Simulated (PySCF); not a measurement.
**One shape, several levels: C2H3N (isocyanomethane)**

We compute a comparison of 6 runs (B3LYP/6-31G*, B3LYP/def2-SVPD, M06-2X/def2-SVPD, PBE0/def2-SVPD, TPSS/def2-SVPD, revPBE/def2-SVPD) of C2H3N (isocyanomethane). The job is set up through a Python script.

The results are computed with PySCF 2.14.0.

3 further runs of the same task are left out: 3 set aside as unsound or not needed.

## (1) The system as given

C2H3N has 6 atoms, charge 0, and is taken as a singlet. SMILES: `[C-]#[N+]C`. The C3–H4 distance was set to 1.418 Å, away from the relaxed value.

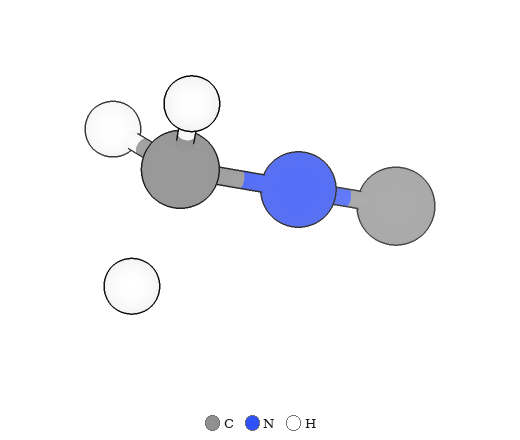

Viewed from a chosen angle; carbon grey, nitrogen blue, hydrogen white.

## (2) A single-point energy at B3LYP/6-31G(d) (spherical functions) (run 1)

job.py

```python
from pyscf import gto, dft

mol = gto.M(
    atom='''
C      1.083946    -1.652051     1.029317
N      0.639716    -0.694651     0.538137
C      0.101986     0.464539    -0.056543
H     -1.130780     0.156250    -0.686030
H      0.795356     0.854299    -0.803023
H     -0.067704     1.227359     0.704517
''',
    basis='6-31g*',
    verbose=3,
    max_memory=1860,
)

mf = dft.RKS(mol)
mf.xc = 'b3lyp'
mf.conv_tol = 1e-10
mf.grids.level = 5
mf.kernel()
if not mf.converged:
    mf = mf.newton().run(mf.mo_coeff, mf.mo_occ)

e_final = mf.e_tot
print('E = %.10f Eh' % e_final)
```

The run is started by

```bash
$ OMP_NUM_THREADS=1 python job.py
```

Output:

```text
converged SCF energy = -132.676495909717
E = -132.6764959097 Eh
```

Run time: 6.3 s. Hardware: 1 thread of Arm Neoverse V1, shared host; peak memory 0.27 GiB.

## (3) A single-point energy at B3LYP/def2-SVPD (run 2)

calc.py

```python
from pyscf import gto, dft

mol = gto.M(
    atom=[
    ('C', (1.083946, -1.652051, 1.029317)),
    ('N', (0.639716, -0.694651, 0.538137)),
    ('C', (0.101986, 0.464539, -0.056543)),
    ('H', (-1.130780, 0.156250, -0.686030)),
    ('H', (0.795356, 0.854299, -0.803023)),
    ('H', (-0.067704, 1.227359, 0.704517)),
],
    verbose=4,
    basis='def2-svpd',
    max_memory=1860,
)

myscf = dft.RKS(mol, xc='b3lyp')
myscf.grids.level = 5
myscf.conv_tol = 1e-10
myscf.kernel()
if not myscf.converged:
    myscf = myscf.newton().run(myscf.mo_coeff, myscf.mo_occ)

e_tot = myscf.e_tot
print(f'total energy: {e_tot:.8f} hartree')
```

The run is started by

```bash
$ OMP_NUM_THREADS=1 python calc.py
```

Output:

```text
PySCF version 2.14.0

[... 72 lines left out ...]
converged SCF energy = -132.591777817798
total energy: -132.59177782 hartree
```

Run time: 10 s. Hardware: 1 thread of Arm Neoverse V1, shared host; peak memory 0.4 GiB.

Runs 3 to 5 aren't shown in full; the table further down has their settings and results.

## (4) The energy at revPBE/def2-SVPD (run 6)

run.py

```python
from pyscf import gto, dft

system = gto.M(
    atom='''
C        1.083946      -1.652051       1.029317
N        0.639716      -0.694651       0.538137
C        0.101986       0.464539      -0.056543
H       -1.130780       0.156250      -0.686030
H        0.795356       0.854299      -0.803023
H       -0.067704       1.227359       0.704517
''',
    basis='def2-svpd',
    max_memory=1860,
    verbose=3,
    spin=0,
)

mf = dft.RKS(system, xc='revpbe')
mf.conv_tol = 1e-10
mf.grids.level = 5
mf.kernel()
if not mf.converged:
    mf = mf.newton().run(mf.mo_coeff, mf.mo_occ)

etot = mf.e_tot
print(f'total energy: {etot:.8f} hartree')
```

The run is started by

```bash
$ OMP_NUM_THREADS=1 python run.py
```

Output:

```text
converged SCF energy = -132.556502148649
total energy: -132.55650215 hartree
```

Wall time 11 s (1 thread of Arm Neoverse V1, shared host); peak memory 0.4 GiB.

## (5) The series

```csv
run,level,energy (Eh),dipole moment (D),HOMO energy (eV),LUMO energy (eV),wall time
1,B3LYP/6-31G* (spherical functions),-132.676496,3.45,-8.05,-0.08,6.3 s
2,B3LYP/def2-SVPD,-132.591778,3.72,-8.42,-0.74,10 s
3,M06-2X/def2-SVPD,-132.526388,3.73,-10.07,0.35,23 s
4,PBE0/def2-SVPD,-132.424867,3.75,-8.66,-0.42,10 s
5,TPSS/def2-SVPD,-132.614405,3.76,-7.25,-1.19,24 s
6,revPBE/def2-SVPD,-132.556502,3.78,-7.02,-1.38,11 s
```

## (6) Results

| quantity | value |
| --- | --- |
| run 6: total energy | -132.55650 Eh |
| run 6: dipole moment | 3.78 D |
| run 6: HOMO energy | -7.02 eV |
| run 6: LUMO energy | -1.38 eV |
| run 6: HOMO–LUMO gap | 5.64 eV |

**Reading.** The dipole moment (its size) runs from 3.45 D (B3LYP/6-31G*) to 3.78 D (revPBE/def2-SVPD). The two ends differ in method and basis. The HOMO–LUMO gap runs from 5.64 eV (revPBE/def2-SVPD) to 10.43 eV (M06-2X/def2-SVPD). Totals of different functionals can't be ranked against each other. All runs together took 84 s, the longest 24 s.
